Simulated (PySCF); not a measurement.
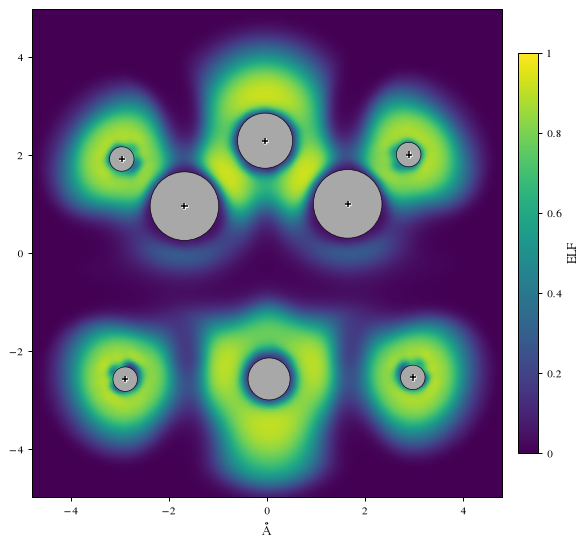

The ELF on a plane through atoms (crosses mark nuclei in the plane; grey discs cover the cores).

These are results of PBE0/pcSseg-1, SCF density, gas phase, non-relativistic (PySCF), not measurements.

Candidates:
A. F$_{8}$S$_{4}$Si$_{4}$
B. C$_{5}$H$_{16}$Si$_{2}$

> Which system is this?

Candidate A: F$_{8}$S$_{4}$Si$_{4}$ on the plane of atoms Si1, S16 and Si13, which holds Si, F and S. Si–F (1.60 Å): the ELF peaks at about 0.85 in the valence shell of F, 0.6 Å from its nucleus, and is about 0.50 at the midpoint. Si–S (2.12 Å): the ELF peaks at about 0.90 between the atoms (a shared electron pair).

Cost: of two timed runs behind this (PBE0/pcSseg-1 NMR shielding; inputs of 16 to 23 atoms), the shorter needed 45 s of wall time and the longer 3.6 min, on 2 threads of Intel Xeon Platinum 8259CL. The hosts were shared with other jobs.
